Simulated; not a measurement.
## Electronic structure of CH3AlFSi (SMILES [F][AlH][CH2][Si]) (doublet) in real space

```xyz
7

C     1.1966    0.4808    0.7356
Al   -0.6758    0.1374    0.2168
F    -0.9822   -0.6829   -1.2075
Si    1.5675    1.9077   -0.4095
H    -1.9016    0.5459    1.1117
H     1.8917   -0.3755    0.7710
H     0.9789    0.8487    1.7609
```

Geometry: B3LYP-D3(BJ)/def2-SVP.

Method: isolated molecule in a Gaussian basis; Kohn-Sham density functional theory, functional PBE0.

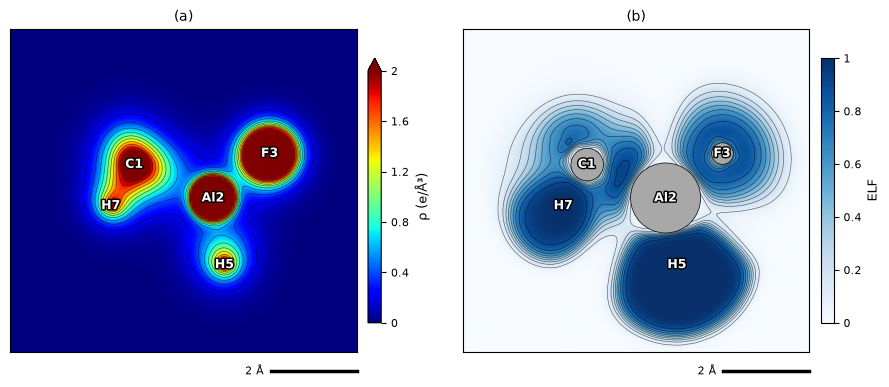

Figure 1. (a) total electron density; (b) electron localisation function on the plane of atoms C1, Al2 and H5. Grey discs cover the atomic cores in the ELF map.

Q: Interpret the plot.

A:
- The section cuts through C, Al, F and H sites.
- Al–F (1.67 Å): the density is about 0.86 e/Å³ at the midpoint; the ELF peaks at about 0.85 in the valence shell of F, 0.6 Å from its nucleus, and is about 0.40 at the midpoint.
- C–Al (1.97 Å): the density is about 0.64 e/Å³ at the midpoint; the ELF peaks at about 0.90 between the atoms; a polar covalent bond.
- C–H (1.11 Å): ρ is about 1.8 e/Å³ halfway; the ELF climbs to about 1 towards the hydrogen, as it does in any bond to H; an ordinary covalent bond to hydrogen.
- Al–H (1.57 Å): ρ at the midpoint is about 0.57 e/Å³; the ELF climbs to about 1 towards the hydrogen.
- The ELF also peaks beside F3, away from the bonds: non-bonding electrons, paired or unpaired.

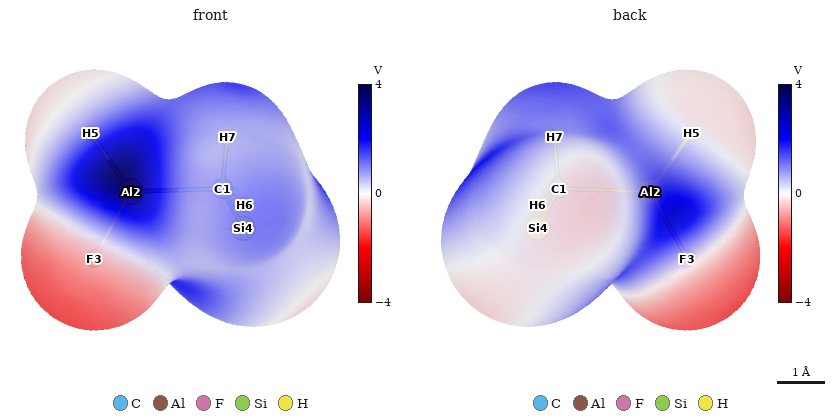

Figure 2. The molecular electrostatic potential painted on the density surface at 0.002 e/bohr³, seen from the front and from behind; red is negative and blue positive.

Q: Where is the surface potential most negative and most positive?

A: The most negative region (about −1.4 V) lies over F3, the most positive (about +3.4 V) over Al2.

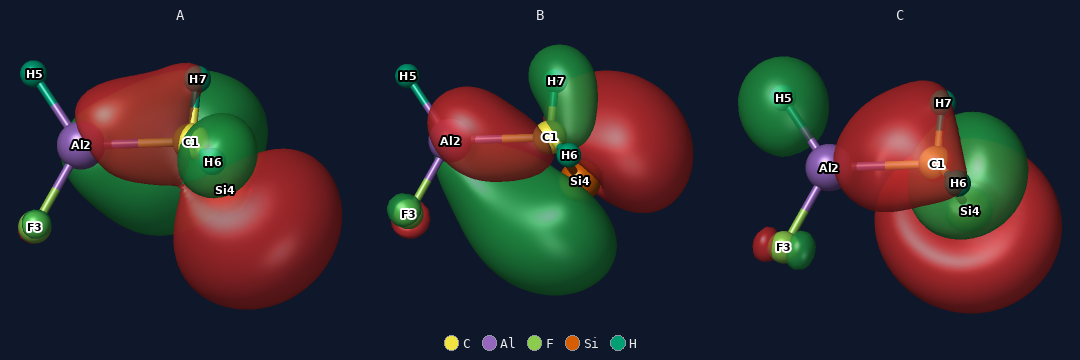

Figure 3. Three frontier orbitals at ±0.08 Å⁻³ᐟ² (green and red are the two phases), in no order.

Q: Which picture is the HOMO−1, the HOMO and the LUMO? All are α orbitals.

A: C is the HOMO−1 (α) (−7.74 eV). By Hirshfeld shares it lies mainly on Si4 (about 50 %), C1 (about 30 %) and Al2 (about 10 %). A is the HOMO (α) (−5.36 eV). By Hirshfeld shares it lies mainly on Si4 (about 75 %), Al2 (about 10 %) and C1 (about 10 %). B is the LUMO (α) (−2.94 eV). Its weight (Hirshfeld) is mainly on Si4 (about 75 %), Al2 (about 10 %) and C1 (about 10 %).

Q: What is the gap between the highest occupied and lowest empty α orbitals?

A: 2.42 eV between the orbital energies.

Time and hardware: the run behind this (7 atoms in its input) took 26 s of wall time on one thread of Intel Xeon Platinum 8259CL (Skylake/Cascade Lake). Launch command: `dft run input.yaml --threads 1 --pin off --max-ram 2610MiB --events-out events.jsonl --progress --plain --runs-dir runs`. The host was shared, and the program was a development build.
